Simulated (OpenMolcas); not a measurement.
Multiconfigurational calculation for Cm⁴⁺ complex (part 2 of 2)

Continued. System: Cm⁴⁺ with 8 ligands (F; cube, 2.26 Å), neutralised by 8 outer point charges of +0.5 e, whose field is part of the energies. Method: state-averaged CASSCF, active space 6 electrons in the shell 5f, basis ANO-RCC-VTZP on the metal and ANO-RCC-VDZP on the ligands, DKH2 scalar Hamiltonian, spin-orbit coupling by RASSI with atomic mean-field integrals (OpenMolcas).

## Log (extracts), continued
```
--- RASSI ---
SPIN-FREE ENERGIES:
  (Shifted by EMIN (a.u.) =     -31988.9812987071)

 SF State       Relative EMIN(au)   Rel lowest level(eV)    D:o, cm**(-1)

     1             0.0000000000        0.0000000000              0.0000
     2             0.0152344402        0.4145502363           3343.5731
     3             0.0152344402        0.4145502363           3343.5731
     4             0.0152344402        0.4145502363           3343.5731
     5             0.0181088478        0.4927668506           3974.4327
     6             0.0181088478        0.4927668506           3974.4327
     7             0.0181088478        0.4927668506           3974.4327
     8             0.0984713624        2.6795422758          21611.9660
     9             0.0984713624        2.6795422758          21611.9660
    10             0.1012426596        2.7549531156          22220.1954
    11             0.1012426596        2.7549531156          22220.1954
    12             0.1012426596        2.7549531156          22220.1954
    13             0.1043419934        2.8392902835          22900.4205
    14             0.1043419934        2.8392902835          22900.4205
    15             0.1044634234        2.8425945639          22927.0714
    16             0.1044634234        2.8425945639          22927.0714
    17             0.1044634234        2.8425945639          22927.0714
    18             0.1056550285        2.8750197896          23188.5984
    19             0.1147227556        3.1217652143          25178.7345
    20             0.1147227556        3.1217652143          25178.7345
    21             0.1147227556        3.1217652143          25178.7345
    22             0.1152822064        3.1369886466          25301.5198
    23             0.1152822064        3.1369886466          25301.5198
    24             0.1152822064        3.1369886466          25301.5198
    25             0.1177015393        3.2028220481          25832.5020
    26             0.1177015393        3.2028220481          25832.5020
    27             0.1177015393        3.2028220481          25832.5020
    28             0.1186528268        3.2287078992          26041.2854
    29             0.1186528268        3.2287078992          26041.2854
    30             0.1215972592        3.3088299874          26687.5136
    31             0.1215972592        3.3088299874          26687.5136
    32             0.1215972592        3.3088299874          26687.5136
    33             0.1215980202        3.3088506940          26687.6807
    34             0.1215980202        3.3088506940          26687.6807
    35             0.1218313239        3.3151992124          26738.8849
    36             0.1218313239        3.3151992124          26738.8849
    37             0.1218313239        3.3151992124          26738.8849
    38             0.1267924908        3.4501994403          27827.7352
    39             0.1310893849        3.5671238844          28770.7944
    40             0.1310893849        3.5671238844          28770.7944
Eigenvalues of complex Hamiltonian:
   -----------------------------------
  (Shifted by EMIN (a.u.) =     -31988.9812987071)

 SO State       Relative EMIN(au)   Rel lowest level(eV)    D:o, cm**(-1)

     1            -0.0571338128        0.0000000000              0.0000
     2            -0.0462671190        0.2956978035           2384.9636
     3            -0.0462671189        0.2956978039           2384.9636
     4            -0.0462671190        0.2956978033           2384.9636
     5            -0.0340695523        0.6276105016           5062.0201
     6            -0.0340695523        0.6276105016           5062.0201
     7            -0.0340695523        0.6276105018           5062.0201
     8            -0.0288471243        0.7697200078           6208.2105
     9            -0.0288471243        0.7697200076           6208.2105
    10            -0.0197331238        1.0177245951           8208.5024
    11            -0.0197331238        1.0177245949           8208.5024
    12            -0.0197331238        1.0177245951           8208.5024
    13            -0.0187513960        1.0444387681           8423.9668
    14            -0.0187513960        1.0444387680           8423.9668
    15            -0.0187513960        1.0444387679           8423.9668
    16            -0.0153772996        1.1362526094           9164.4953
    17            -0.0146676593        1.1555629047           9320.2434
    18            -0.0063705041        1.3813400016          11141.2585
    19            -0.0063705040        1.3813400019          11141.2585
    20            -0.0063705040        1.3813400022          11141.2585
    21            -0.0053131614        1.4101117599          11373.3184
    22            -0.0053131614        1.4101117596          11373.3184
    23            -0.0053131614        1.4101117598          11373.3184
    24            -0.0023397554        1.4910222590          12025.9055
    25            -0.0023397554        1.4910222596          12025.9055
    26             0.0017179258        1.6014373902          12916.4636
    27             0.0017179258        1.6014373899          12916.4636
    28             0.0017179258        1.6014373899          12916.4636
    29             0.0048139559        1.6856846621          13595.9637
    30             0.0048139560        1.6856846628          13595.9637
    31             0.0048139560        1.6856846627          13595.9637
    32             0.0067918714        1.7395064828          14030.0660
    33             0.0067918714        1.7395064827          14030.0660
    34             0.0067918714        1.7395064833          14030.0660
    35             0.0069722523        1.7444148982          14069.6550
    36             0.0069722523        1.7444148987          14069.6550
    37             0.0116109012        1.8706389658          15087.7208
    38             0.0116109012        1.8706389655          15087.7208
    39             0.0116109013        1.8706389667          15087.7208
    40             0.0120065411        1.8814048741          15174.5537
    41             0.0120065411        1.8814048746          15174.5537
Weights of the five most important spin-orbit-free states for each spin-orbit state.

 SO State  Total energy (au)           Spin-free states, spin, and weights
 -------------------------------------------------------------------------------------------------------
    1        -0.057134       1 3.0  0.1597    3 3.0  0.0744    2 3.0  0.0744    4 3.0  0.0744    6 3.0  0.0694
    2        -0.046267       1 3.0  0.2177    7 3.0  0.1042    4 3.0  0.1010    3 3.0  0.0884    5 3.0  0.0872
    3        -0.046267       1 3.0  0.2177    4 3.0  0.1111    5 3.0  0.0979    2 3.0  0.0880    6 3.0  0.0852
    4        -0.046267       1 3.0  0.2177    3 3.0  0.1107    6 3.0  0.1062    2 3.0  0.1014   10 2.0  0.0975
    5        -0.034070       1 3.0  0.4630    6 3.0  0.1314    3 3.0  0.0986    5 3.0  0.0807    7 3.0  0.0522
    6        -0.034070       1 3.0  0.4630    7 3.0  0.1254    5 3.0  0.1047    4 3.0  0.0840   10 2.0  0.0418
    7        -0.034070       1 3.0  0.4630    6 3.0  0.0987    2 3.0  0.0868    7 3.0  0.0867    5 3.0  0.0789
    8        -0.028847       4 3.0  0.2021    3 3.0  0.1873    2 3.0  0.1811    6 3.0  0.1318    7 3.0  0.1144
    9        -0.028847       2 3.0  0.1993    3 3.0  0.1930    4 3.0  0.1782    5 3.0  0.1617    7 3.0  0.0545
   10        -0.019733       1 3.0  0.3771    4 3.0  0.1416    2 3.0  0.1197    3 3.0  0.0765    7 3.0  0.0719
   11        -0.019733       1 3.0  0.3771    4 3.0  0.1490    3 3.0  0.1299    6 3.0  0.0639    2 3.0  0.0589
   12        -0.019733       1 3.0  0.3771    2 3.0  0.1592    3 3.0  0.1313    5 3.0  0.0727    6 3.0  0.0531
```

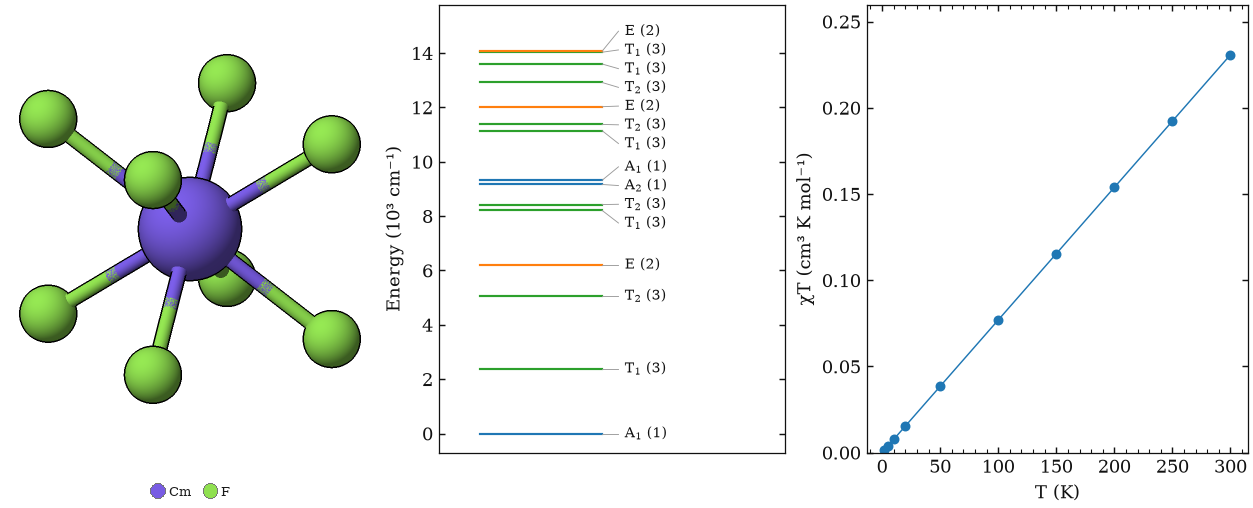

Figure 1. Cm⁴⁺ (5f⁶) with 8 ligands, F⁻, at 2.26 Å (arrangement: cube, Oh), neutralised by outer point charges of +0.5 e, and its levels and susceptibility. Labels give the representation in O, Td, D4 or D3 as the site allows (double group for half-integer spin) where it could be assigned and, in brackets, the degeneracy; spin-free states, where drawn, share the zero of the spin-orbit levels. Powder susceptibility by Van Vleck's formula. The ground level is A₁, non-degenerate, 59 % from states of spin multiplicity 7 (of the 140 states of multiplicity 5, 88 enter the spin-orbit step). The next level lies at 2,380 cm⁻¹ (T₁). χT is close to 0 cm³ K mol⁻¹ at 2 K and 0.231 at 300 K, an effective moment of 1.36 μB. The active orbitals hold 97 to 99 % metal character (Löwdin), and the Mulliken charge of the metal is +2.76.

Outcome of the run: converged.

Run time: the OpenMolcas run behind this (9 atoms in its input) needed 3.6 min (wall time) on one thread of Arm Neoverse V2. The command was `OMP_NUM_THREADS=1 MOLCAS_MEM=2457 MOLCAS_PROJECT=a pymolcas a.inp > a.log`. The host was shared with other jobs, which can slow a run.
